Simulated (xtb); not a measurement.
## Energy and gradient calculation of HfN₂H₅OF

System: HfN₂H₅OF.
Method: GFN0-xTB (xtb 6.7.1).

A bond length was changed on purpose from its optimised value.

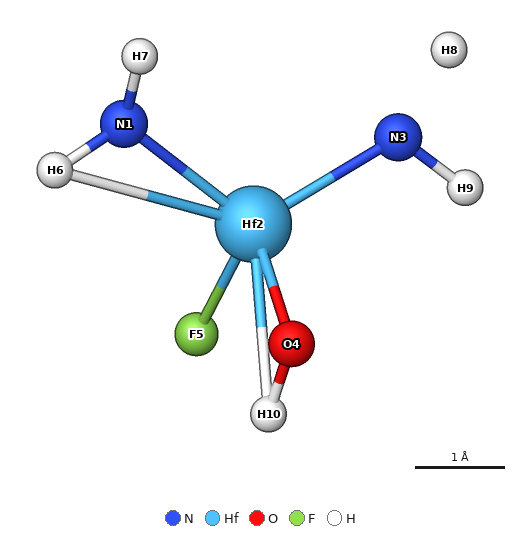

Fig. 1: The structure (ball-and-stick view, seen at a tilt; atoms are numbered from 1 in the order of the input). Sticks mark near contacts. Bond lengths as drawn: F–Hf 1.92 Å, Hf–N 2.02 Å, Hf–O 1.87 Å, H–Hf 2.28 to 2.61 Å, H–N 1.02 Å and H–O 0.97 Å.

Input (mol.xyz)
```
10
FH5HfN2O
N     -1.22672     1.05726     0.97874
Hf     0.27453     0.50479    -0.24829
N      1.47171    -0.96838     0.42761
O     -0.43152     0.09799    -1.93262
F      1.26705     1.99955    -0.92713
H     -1.87616     1.74034     0.57953
H     -1.80427     0.38679     1.48655
H      1.04089    -2.05995     1.04520
H      2.22112    -1.27148    -0.19848
H     -0.04194     0.78000    -2.49369
```

Launched with:
```bash
xtb mol.xyz --gfn 0 --grad --json > xtb.out 2> xtb.err
```

Output
```
* xtb version 6.7.1
   ID    Z sym.   atoms
    1    7 N      1, 3
    2   72 Hf     2
    3    8 O      4
    4    9 F      5
    5    1 H      6-10

           -------------------------------------------------
          |                Calculation Setup                |
           -------------------------------------------------

          program call               : xtb mol.xyz --gfn 0 --grad --json
          coordinate file            : mol.xyz
          omp threads                :                     1

           -------------------------------------------------
          |                 G F N 0 - x T B                 |
           -------------------------------------------------

      * Hamiltonian:
        H0-scaling (s, p, d)           2.000000    2.486800    2.270000
        zeta-weighting                 1.000000
      * Dispersion:
        s8                             2.850000
        a1                             0.800000
        a2                             4.600000
        s9                             0.000000
      * Repulsion:
        kExp                           1.500000
        rExp                           1.000000
      * Coulomb:
        alpha                          0.000000
        third order                    atomic
        anisotropic                    false
      * Polar bond correction:
        rad-shift                      0.053700
        strength                      -0.012900
        en-exp                         3.484700
        en-scale                       0.509700

          ...................................................
          :                      SETUP                      :
          :.................................................:
          :  # basis functions                  36          :
          :  # atomic orbitals                  35          :
          :  # shells                           21          :
          :  # electrons                        32          :
          :  electronic temp.          300.0000000     K    :
          :  accuracy                    1.0000000          :
          :  -> integral cutoff          0.2500000E+02      :
          :  -> integral neglect         0.1000000E-07      :
          ...................................................
  Checking positiv definite overlap ...  done.

         #    Occupation            Energy/Eh            Energy/eV
      -------------------------------------------------------------
         1        2.0000           -0.8703284             -23.6828
       ...           ...                  ...                  ...
        10        2.0000           -0.4452732             -12.1165
        11        2.0000           -0.4424148             -12.0387
        12        2.0000           -0.4417924             -12.0218
        13        2.0000           -0.4412663             -12.0075
        14        2.0000           -0.4412388             -12.0067
        15        2.0000           -0.4315928             -11.7442
        16        2.0000           -0.4314386             -11.7400 (HOMO)
        17                         -0.2906183              -7.9081 (LUMO)
        18                         -0.2833950              -7.7116
        19                         -0.2525712              -6.8728
        20                         -0.2391800              -6.5084
        21                         -0.2139821              -5.8227
       ...                                ...                  ...
        35                          0.8490016              23.1025
      -------------------------------------------------------------
                  HL-Gap            0.1408202 Eh            3.8319 eV
             Fermi-level            0.0000000 Eh            0.0000 eV

 EHT (total)                   0 d,  0 h,  0 min,  0.002 sec
 EHT setup                      ...        0 min,  0.000 sec (  2.585%)
 Coordination number            ...        0 min,  0.000 sec (  1.401%)
 EEQ model density              ...        0 min,  0.000 sec (  1.271%)
 D4 Dispersion                  ...        0 min,  0.000 sec (  4.295%)
 Integral evaluation            ...        0 min,  0.001 sec ( 28.977%)
 Cholesky factorization         ...        0 min,  0.000 sec (  1.255%)
 Zeroth order Hamiltonian       ...        0 min,  0.000 sec ( 11.677%)
 Gradient calculation           ...        0 min,  0.001 sec ( 46.163%)

         :::::::::::::::::::::::::::::::::::::::::::::::::::::
         ::                     SUMMARY                     ::
         :::::::::::::::::::::::::::::::::::::::::::::::::::::
         :: total energy             -17.533203136016 Eh    ::
         :: gradient norm              0.105153392014 Eh/a0 ::
         :: HOMO-LUMO gap              3.831913847911 eV    ::
         ::.................................................::
         :: H0 energy                -17.266050581243 Eh    ::
         :: repulsion energy           0.105122773068 Eh    ::
         :: electrostat energy        -0.370085320560 Eh    ::
         :: -> Gsolv                   0.000000000000 Eh    ::
         ::    -> Gsasa                0.000000000000 Eh    ::
         ::    -> Gshift               0.000000000000 Eh    ::
         :: dispersion energy         -0.002190007280 Eh    ::
         :: short-range corr.         -0.000000000001 Eh    ::
         :: add. restraining           0.000000000000 Eh    ::
         :: total charge               0.000000000000 e     ::
         :::::::::::::::::::::::::::::::::::::::::::::::::::::

           -------------------------------------------------
          |                Property Printout                |
           -------------------------------------------------

    * Orbital Energies and Occupations

         #    Occupation            Energy/Eh            Energy/eV
      -------------------------------------------------------------
         1        2.0000           -0.8703284             -23.6828
       ...           ...                  ...                  ...
         4        2.0000           -0.6776512             -18.4398
         5        2.0000           -0.5595260             -15.2255
         6        2.0000           -0.5442773             -14.8105
         7        2.0000           -0.5274124             -14.3516
         8        2.0000           -0.5000046             -13.6058
         9        2.0000           -0.4909135             -13.3584
        10        2.0000           -0.4452732             -12.1165
        11        2.0000           -0.4424148             -12.0387
        12        2.0000           -0.4417924             -12.0218
        13        2.0000           -0.4412663             -12.0075
        14        2.0000           -0.4412388             -12.0067
        15        2.0000           -0.4315928             -11.7442
        16        2.0000           -0.4314386             -11.7400 (HOMO)
        17                         -0.2906183              -7.9081 (LUMO)
        18                         -0.2833950              -7.7116
        19                         -0.2525712              -6.8728
        20                         -0.2391800              -6.5084
        21                         -0.2139821              -5.8227
        22                         -0.1945600              -5.2942
        23                         -0.1700779              -4.6281
        24                         -0.1464216              -3.9843
        25                         -0.1236202              -3.3639
        26                         -0.0967143              -2.6317
        27                         -0.0593100              -1.6139
       ...                                ...                  ...
        35                          0.8490016              23.1025
      -------------------------------------------------------------
                  HL-Gap            0.1408202 Eh            3.8319 eV
             Fermi-level            0.0000000 Eh            0.0000 eV

     #   Z          covCN         q      C6AA      α(0)
     1   7 N        2.464    -1.312    70.353    12.552
     2  72 Hf       3.286     1.444   196.295    28.169
     3   7 N        2.159    -1.196    65.404    12.064
     4   8 O        1.503    -0.747    28.930     7.266
     5   9 F        0.637    -0.296    12.348     4.051
     6   1 H        0.897     0.454     0.390     0.978
     7   1 H        0.873     0.472     0.367     0.948
     8   1 H        0.554     0.353     0.758     1.450
     9   1 H        0.890     0.461     0.382     0.967
    10   1 H        1.183     0.367     0.538     1.145

 Mol. C6AA /au·bohr⁶  :       1786.825277
 Mol. C8AA /au·bohr⁸  :     104381.596454
 Mol. α(0) /au        :         69.589798

Wiberg/Mayer (AO) data.
largest (>0.10) Wiberg bond orders for each atom

 ---------------------------------------------------------------------------
     #   Z sym  total        # sym  WBO       # sym  WBO       # sym  WBO
 ---------------------------------------------------------------------------
     1   7 N    2.527 --     6 H    0.948     7 H    0.942     2 Hf   0.604
     2  72 Hf   2.641 --     4 O    0.656     3 N    0.626     1 N    0.604
                             5 F    0.603
     3   7 N    2.536 --     9 H    0.947     8 H    0.928     2 Hf   0.626
     4   8 O    1.658 --    10 H    0.956     2 Hf   0.656
     5   9 F    0.639 --     2 Hf   0.603
     6   1 H    0.975 --     1 N    0.948
     7   1 H    0.974 --     1 N    0.942
     8   1 H    0.972 --     3 N    0.928
     9   1 H    0.975 --     3 N    0.947
    10   1 H    0.979 --     4 O    0.956
 ---------------------------------------------------------------------------

Topologies differ in total number of bonds
Writing topology from bond orders to xtbtopo.mol

 dipole moment from electron density (au)
     X       Y       Z
  -0.3787  -0.7723   0.3791  total (Debye):    2.389

           -------------------------------------------------
          | TOTAL ENERGY              -17.533203136016 Eh   |
          | GRADIENT NORM               0.105153392014 Eh/α |
          | HOMO-LUMO GAP               3.831913847911 eV   |
           -------------------------------------------------

------------------------------------------------------------------------
------------------------------------------------------------------------
 total:
 *  cpu-time:     0 d,  0 h,  0 min,  0.008 sec
 * ratio c/w:     0.999 speedup
 SCF:
 *  cpu-time:     0 d,  0 h,  0 min,  0.002 sec
 * ratio c/w:     0.994 speedup
```

Standard error
```
normal termination of xtb
```

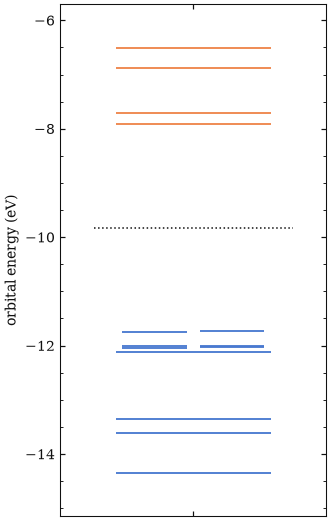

Fig. 2: Orbital energies near the frontier; the dotted line parts filled from empty levels, and levels within 0.02 eV of each other stand side by side. Highest filled −11.74 eV, lowest empty −7.91 eV, 3.83 eV apart.

Summary

```csv
quantity,value
outcome,converged
electrons treated,32
total energy,−17.533203 hartree
dispersion energy,−0.002190 hartree
basis functions,36
largest force,3.891 eV/Å
HOMO,−11.74 eV
LUMO,−7.91 eV
dipole moment,2.39 D
hardware,"1 thread of Intel Xeon (Granite Rapids), 128 GiB of memory available, shared host"
peak memory,0.067 GiB
```
